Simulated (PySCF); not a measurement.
Run report: C6H6OS, NMR shielding calculation

The run: NMR shielding calculation of C6H6OS (3-acetylthiophene). Method and program: GIAO PBE/pcSseg-1 NMR shielding, non-relativistic, IEF-PCM chloroform (PySCF 2.14.0).

The geometry comes from this level: GFN2-xTB, MD frame at 11601 fs, 600 K. Figures and captions count atoms from 1; the log counts them from 0 in places.

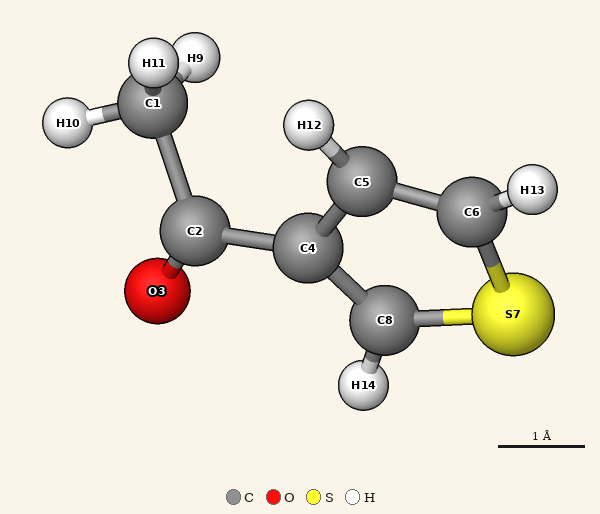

Fig. 1: The input geometry (ball-and-stick view, seen at a tilt; atoms are numbered from 1 in the order of the input). Bond lengths as drawn: C–C 1.35 to 1.58 Å, C–H 1.07 to 1.12 Å, C–O 1.21 Å and C–S 1.62 to 1.78 Å.

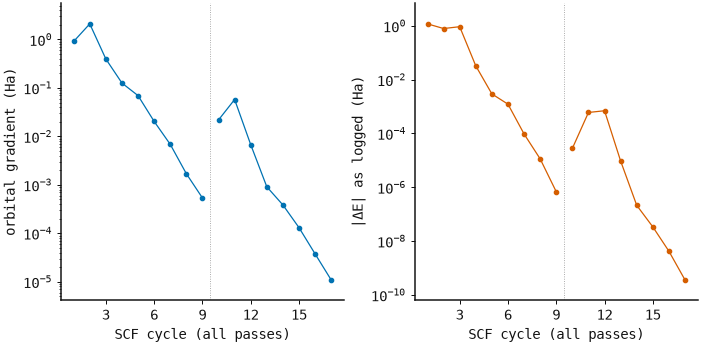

Fig. 2: Convergence of the self-consistent field: orbital gradient and size of the energy change against the SCF cycle. The dotted line marks the change from a coarse to the final integration grid. The first 9 cycles use a coarse grid, the final grid takes over at cycle 10, and the field converges after 17 cycles in all.

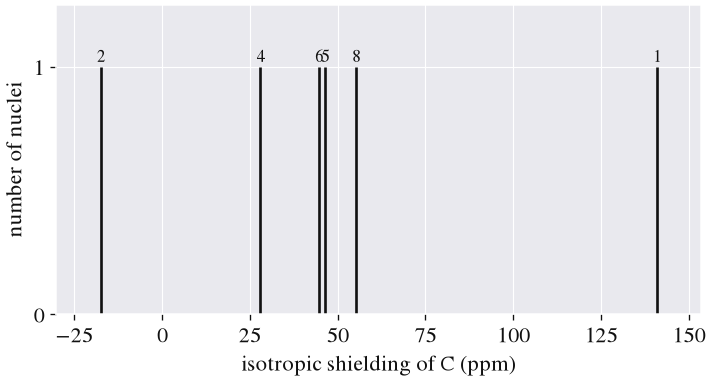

Fig. 3: Isotropic shieldings of the carbon nuclei in this fixed geometry, labelled by atom number; shielding grows to the right, so chemical shift grows to the left. The least shielded is C2 (−17.6 ppm), the most shielded C1 (140.9 ppm).

The input and output of the run follow.

### Input
```
{"job": {"kind": "nmr", "xc": "PBE", "basis": "pcSseg-1", "pop": false, "solvent": "chloroform"}, "charge": 0, "multiplicity": 1}
C     -3.365335     1.100121     1.942230
C     -3.298662     0.388631     0.529025
O     -4.061481    -0.517168     0.281571
C     -2.638703     1.258080    -0.501205
C     -1.684952     2.375293    -0.321648
C     -1.492584     3.053446    -1.473852
S     -2.555051     2.415870    -2.750632
C     -3.096483     1.236441    -1.776172
H     -4.262238     1.732385     1.905707
H     -3.700273     0.190672     2.459298
H     -2.448882     1.551049     2.340261
H     -1.120031     2.469912     0.635650
H     -0.789191     3.825934    -1.733033
H     -3.693897     0.444253    -2.186558
```

The first line tells a small driver script what to run in PySCF; the rest is the geometry in Å.

Launched with:
```bash
OMP_NUM_THREADS=1 python <driver script> task.json out
```

### Log
```
coarse grid: 12952 points
cycle   1  E = -704.7889220557  dE =  1.187e+00  |g| = 9.116e-01  |ddm| = 3.805e+00
cycle   2  E = -703.9930133955  dE =  7.959e-01  |g| = 2.101e+00  |ddm| = 3.678e+00
cycle   3  E = -704.9237194547  dE = -9.307e-01  |g| = 3.953e-01  |ddm| = 3.133e+00
cycle   4  E = -704.9563060313  dE = -3.259e-02  |g| = 1.261e-01  |ddm| = 4.564e-01
cycle   5  E = -704.9592563298  dE = -2.950e-03  |g| = 6.936e-02  |ddm| = 2.064e-01
cycle   6  E = -704.9604835576  dE = -1.227e-03  |g| = 2.037e-02  |ddm| = 8.409e-02
cycle   7  E = -704.9605793772  dE = -9.582e-05  |g| = 6.851e-03  |ddm| = 2.332e-02
cycle   8  E = -704.9605907397  dE = -1.136e-05  |g| = 1.698e-03  |ddm| = 7.187e-03
cycle   9  E = -704.9605914200  dE = -6.803e-07  |g| = 5.364e-04  |ddm| = 2.021e-03
final grid: 122440 points
cycle  10  E = -705.0440198817  dE =  2.791e-05  |g| = 2.188e-02  |ddm| = 4.746e-02
cycle  11  E = -705.0434160622  dE =  6.038e-04  |g| = 5.772e-02  |ddm| = 6.963e-02
cycle  12  E = -705.0441152334  dE = -6.992e-04  |g| = 6.746e-03  |ddm| = 5.474e-02
cycle  13  E = -705.0441246700  dE = -9.437e-06  |g| = 9.107e-04  |ddm| = 6.306e-03
cycle  14  E = -705.0441248831  dE = -2.130e-07  |g| = 3.845e-04  |ddm| = 1.403e-03
cycle  15  E = -705.0441249167  dE = -3.367e-08  |g| = 1.308e-04  |ddm| = 4.100e-04
cycle  16  E = -705.0441249209  dE = -4.189e-09  |g| = 3.756e-05  |ddm| = 1.447e-04
cycle  17  E = -705.0441249213  dE = -3.586e-10  |g| = 1.089e-05  |ddm| = 4.867e-05
converged SCF energy = -705.0441249213

GIAO shielding tensors (ppm)
atom      isotropic    diamagn.    paramagn.     s11        s22        s33       span
  0 C      140.895     248.694    -107.799    115.763    125.101    181.821     66.058
  1 C      -17.555     239.013    -256.568    -90.489    -48.691     86.516    177.006
  2 O     -242.868     398.623    -641.491   -729.156   -317.893    318.445   1047.601
  3 C       27.865     252.250    -224.385    -37.399     21.629     99.364    136.763
  4 C       46.457     251.915    -205.457    -29.502     24.333    144.541    174.043
  5 C       44.638     258.633    -213.995    -31.388     38.275    127.027    158.415
  6 S      258.947    1056.893    -797.946    108.241    307.460    361.140    252.899
  7 C       55.293     256.311    -201.017    -28.989     33.513    161.356    190.345
  8 H       28.843      24.550       4.293     26.865     27.512     32.152      5.287
  9 H       28.953      27.636       1.317     25.744     28.879     32.235      6.492
 10 H       27.996      29.629      -1.633     23.721     29.045     31.221      7.501
 11 H       23.078      31.763      -8.684     20.613     23.175     25.447      4.834
 12 H       23.979      30.460      -6.481     21.154     24.020     26.762      5.608
 13 H       24.006      31.913      -7.907     20.227     24.601     27.191      6.964
```

### Key numbers

| quantity | value |
| --- | --- |
| outcome | converged |
| total energy | −705.044125 hartree |
| HOMO | −5.87 eV |
| LUMO | −2.36 eV |
| dipole moment | 3.57 D |
| isotropic shielding, C | −17.6 to 140.9 ppm |
| isotropic shielding, O | −242.9 ppm |
| isotropic shielding, S | 258.9 ppm |
| isotropic shielding, H | 23.1 to 29.0 ppm |
| hardware | 1 CPU thread, shared host |
| wall time | 15 s |
| peak memory | 0.71 GiB |

Hardware used: one thread of Arm Neoverse V2. The machine was shared with other jobs.
